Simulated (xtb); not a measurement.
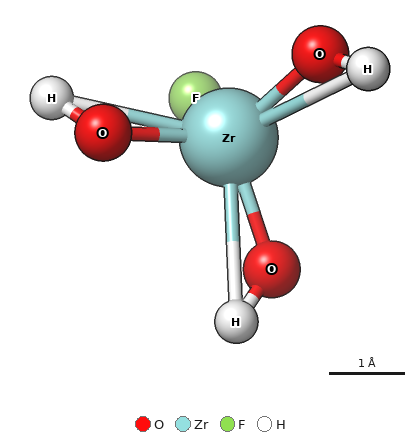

Fig. 1: The input geometry (ball-and-stick view, seen at a tilt). Sticks mark near contacts.

# ZrH$_{3}$O$_{3}$F: geometry relaxation (part 1 of 3)

The run: geometry relaxation of ZrH$_{3}$O$_{3}$F. Method and program: GFN2-xTB (xtb 6.7.1).

The geometry comes from this level: GFN2-xTB.

What the program printed
```
* xtb version 6.7.1
   ID    Z sym.   atoms
    1    8 O      1, 3, 4
    2   40 Zr     2
    3    9 F      5
    4    1 H      6-8

           -------------------------------------------------
          |                Calculation Setup                |
           -------------------------------------------------

          program call               : xtb start.xyz --ohess vtight --gfn2 --parallel 1
          coordinate file            : start.xyz
          omp threads                :                     1

           -------------------------------------------------
          |                 G F N 2 - x T B                 |
           -------------------------------------------------

      * Hamiltonian:
        H0-scaling (s, p, d)           1.850000    2.230000    2.230000
        zeta-weighting                 0.500000
      * Dispersion:
        s8                             2.700000
        a1                             0.520000
        a2                             5.000000
        s9                             5.000000
      * Repulsion:
        kExp                           1.500000    1.000000
        rExp                           1.000000
      * Coulomb:
        alpha                          2.000000
        third order                    shell-resolved
        anisotropic                    true
        a3                             3.000000
        a5                             4.000000
        cn-shift                       1.200000
        cn-exp                         4.000000
        max-rad                        5.000000

          ...................................................
          :                      SETUP                      :
          :.................................................:
          :  # basis functions                  29          :
          :  # atomic orbitals                  28          :
          :  # shells                           14          :
          :  # electrons                        32          :
          :  max. iterations                   250          :
          :  Hamiltonian                  GFN2-xTB          :
          :  restarted?                      false          :
          :  GBSA solvation                  false          :
          :  PC potential                    false          :
          :  electronic temp.          300.0000000     K    :
          :  accuracy                    1.0000000          :
          :  -> integral cutoff          0.2500000E+02      :
          :  -> integral neglect         0.1000000E-07      :
          :  -> SCF convergence          0.1000000E-05 Eh   :
          :  -> wf. convergence          0.1000000E-03 e    :
          :  Broyden damping             0.4000000          :
          :  net charge                          0          :
          :  unpaired electrons                  0          :
          ...................................................

 iter      E             dE          RMSdq      gap      omega  full diag
   1    -20.2178590 -0.202179E+02  0.732E+00    3.42       0.0  T
   2    -20.3571029 -0.139244E+00  0.471E+00    5.35       1.0  T
   3    -20.3619360 -0.483309E-02  0.250E+00    4.94       1.0  T
   4    -20.3619641 -0.280611E-04  0.557E-01    4.73       1.0  T
   5    -20.3622272 -0.263110E-03  0.356E-01    4.99       1.0  T
   6    -20.3624084 -0.181201E-03  0.129E-01    4.92       1.0  T
   7    -20.3624263 -0.179828E-04  0.296E-02    4.88       1.2  T
   8    -20.3624273 -0.912549E-06  0.107E-02    4.89       3.3  T
   9    -20.3624273 -0.175704E-07  0.178E-03    4.89      19.9  T
  10    -20.3624273  0.441178E-08  0.234E-03    4.89      15.1  T
  11    -20.3624273 -0.470286E-08  0.430E-04    4.89      82.2  T
  12    -20.3624273 -0.136922E-09  0.538E-05    4.89     656.6  T

   *** convergence criteria satisfied after 12 iterations ***

         #    Occupation            Energy/Eh            Energy/eV
      -------------------------------------------------------------
         1        2.0000           -0.8274836             -22.5170
       ...           ...                  ...                  ...
        10        2.0000           -0.4832908             -13.1510
        11        2.0000           -0.4584751             -12.4757
        12        2.0000           -0.4530507             -12.3281
        13        2.0000           -0.4464697             -12.1491
        14        2.0000           -0.4460542             -12.1378
        15        2.0000           -0.4390106             -11.9461
        16        2.0000           -0.4349564             -11.8358 (HOMO)
        17                         -0.2553279              -6.9478 (LUMO)
        18                         -0.2482244              -6.7545
        19                         -0.2098779              -5.7111
        20                         -0.1973390              -5.3699
        21                         -0.1873815              -5.0989
       ...                                ...                  ...
        28                          0.7199945              19.5920
      -------------------------------------------------------------
                  HL-Gap            0.1796285 Eh            4.8879 eV
             Fermi-level           -0.3451422 Eh           -9.3918 eV

 SCC (total)                   0 d,  0 h,  0 min,  0.011 sec
 SCC setup                      ...        0 min,  0.000 sec (  1.210%)
 Dispersion                     ...        0 min,  0.000 sec (  0.522%)
 classical contributions        ...        0 min,  0.000 sec (  0.219%)
 integral evaluation            ...        0 min,  0.002 sec ( 15.354%)
 iterations                     ...        0 min,  0.006 sec ( 52.563%)
 molecular gradient             ...        0 min,  0.003 sec ( 28.579%)
 printout                       ...        0 min,  0.000 sec (  1.389%)

         :::::::::::::::::::::::::::::::::::::::::::::::::::::
         ::                     SUMMARY                     ::
         :::::::::::::::::::::::::::::::::::::::::::::::::::::
         :: total energy             -20.271163261618 Eh    ::
         :: gradient norm              0.000408559102 Eh/a0 ::
         :: HOMO-LUMO gap              4.887941049297 eV    ::
         ::.................................................::
         :: SCC energy               -20.362422626311 Eh    ::
         :: -> isotropic ES            0.150625497997 Eh    ::
         :: -> anisotropic ES         -0.002023057034 Eh    ::
         :: -> anisotropic XC         -0.002248690494 Eh    ::
         :: -> dispersion             -0.002994204629 Eh    ::
         :: repulsion energy           0.091259364694 Eh    ::
         :: add. restraining           0.000000000000 Eh    ::
         :: total charge              -0.000000000000 e     ::
         :::::::::::::::::::::::::::::::::::::::::::::::::::::

      -----------------------------------------------------------
     |                   =====================                   |
     |                        A N C O P T                        |
     |                   =====================                   |
     |               Approximate Normal Coordinate               |
     |                Rational Function Optimizer                |
      -----------------------------------------------------------
      -----------------------------------------------------------
     |                   =====================                   |
     |                        A N C O P T                        |
     |                   =====================                   |
     |               Approximate Normal Coordinate               |
     |                Rational Function Optimizer                |
      -----------------------------------------------------------

          ...................................................
          :                      SETUP                      :
          :.................................................:
          :   optimization level         verytight          :
          :   max. optcycles                   200          :
          :   ANC micro-cycles                  20          :
          :   degrees of freedom                18          :
          :.................................................:
          :   RF solver                   davidson          :
          :   write xtbopt.log                true          :
          :   linear?                        false          :
          :   energy convergence         0.1000000E-06 Eh   :
          :   grad. convergence          0.2000000E-03 Eh/α :
          :   maxmium RF displ.          1.0000000          :
          :   Hlow (freq-cutoff)         0.1000000E-01      :
          :   Hmax (freq-cutoff)         5.0000000          :
          :   S6 in model hess.         20.0000000          :
          ...................................................

generating ANC from exact Hessian ...
Using Lindh-Hessian (1995)
 Shifting diagonal of input Hessian by    4.7835165549076422E-003
 Lowest  eigenvalues of input Hessian
    0.000000    0.000000    0.000000    0.000000    0.000000    0.000000
    0.010000    0.010956    0.015110    0.018598    0.019897    0.028808
    0.040200    0.042673    0.074779    0.103821    0.119721    0.311987
 Highest eigenvalues
    0.638405    0.662817    0.728005    1.273571    1.328050    1.351842

........................................................................
.............................. CYCLE    1 ..............................
........................................................................

 iter      E             dE          RMSdq      gap      omega  full diag
   1    -20.3624273 -0.203624E+02  0.993E-06    4.89       0.0  T
   2    -20.3624273 -0.106581E-12  0.245E-06    4.89   14419.2  T
   3    -20.3624273 -0.106581E-13  0.121E-06    4.89   29304.0  T
     SCC iter.                  ...        0 min,  0.002 sec
     gradient                   ...        0 min,  0.003 sec
 * total energy  :   -20.2711633 Eh     change       -0.3428369E-11 Eh
   gradient norm :     0.0004085 Eh/α   predicted     0.0000000E+00 (-100.00%)
   displ. norm   :     0.0090868 α      lambda       -0.8433582E-06
   maximum displ.:     0.0055846 α      in ANC's #3, #2, #8, ...

........................................................................
.............................. CYCLE    2 ..............................
........................................................................

 iter      E             dE          RMSdq      gap      omega  full diag
   1    -20.3623634 -0.203624E+02  0.129E-02    4.89       0.0  T
   2    -20.3623634 -0.485796E-08  0.787E-03    4.89       4.5  T
   3    -20.3623634 -0.159687E-08  0.544E-04    4.89      64.9  T
   4    -20.3623634 -0.792859E-10  0.389E-04    4.89      90.9  T
     SCC iter.                  ...        0 min,  0.002 sec
     gradient                   ...        0 min,  0.003 sec
 * total energy  :   -20.2711643 Eh     change       -0.1043807E-05 Eh
   gradient norm :     0.0001518 Eh/α   predicted    -0.4233322E-06 ( -59.44%)
   displ. norm   :     0.0354133 α      lambda       -0.2135092E-05
   maximum displ.:     0.0228678 α      in ANC's #3, #2, #1, ...

........................................................................
.............................. CYCLE    3 ..............................
........................................................................

 iter      E             dE          RMSdq      gap      omega  full diag
   1    -20.3622272 -0.203622E+02  0.404E-02    4.89       0.0  T
   2    -20.3622273 -0.456357E-07  0.248E-02    4.89       1.4  T
   3    -20.3622273 -0.278160E-07  0.269E-03    4.89      13.1  T
   4    -20.3622273 -0.710628E-09  0.167E-03    4.89      21.2  T
   5    -20.3622273 -0.136925E-09  0.373E-04    4.89      94.8  T
   6    -20.3622273 -0.770584E-11  0.947E-05    4.89     373.2  T
     SCC iter.                  ...        0 min,  0.002 sec
     gradient                   ...        0 min,  0.003 sec
 * total energy  :   -20.2711665 Eh     change       -0.2215100E-05 Eh
   gradient norm :     0.0006567 Eh/α   predicted    -0.1067737E-05 ( -51.80%)
   displ. norm   :     0.0317846 α      lambda       -0.1199910E-05
   maximum displ.:     0.0203383 α      in ANC's #3, #2, #1, ...

........................................................................
.............................. CYCLE    4 ..............................
........................................................................

 iter      E             dE          RMSdq      gap      omega  full diag
   1    -20.3622086 -0.203622E+02  0.400E-02    4.89       0.0  T
   2    -20.3622087 -0.370446E-07  0.255E-02    4.89       1.4  T
   3    -20.3622087 -0.249610E-07  0.226E-03    4.89      15.6  T
   4    -20.3622087 -0.475609E-09  0.138E-03    4.89      25.7  T
   5    -20.3622087 -0.100066E-09  0.281E-04    4.89     125.7  T
   6    -20.3622087 -0.481037E-11  0.641E-05    4.89     551.2  T
     SCC iter.                  ...        0 min,  0.002 sec
     gradient                   ...        0 min,  0.003 sec
 * total energy  :   -20.2711678 Eh     change       -0.1271755E-05 Eh
   gradient norm :     0.0006544 Eh/α   predicted    -0.6003796E-06 ( -52.79%)
   displ. norm   :     0.0202882 α      lambda       -0.7029511E-06
   maximum displ.:     0.0122137 α      in ANC's #3, #1, #2, ...

........................................................................
.............................. CYCLE    5 ..............................
........................................................................
```

Cost: the xtb run behind this (8 atoms in its input) took 0.64 s on one thread of Intel Xeon Platinum 8259CL (Skylake/Cascade Lake). The command was `xtb start.xyz --ohess vtight --gfn2 --parallel 1 > start.out`. The host was shared with other jobs, which can slow a run.
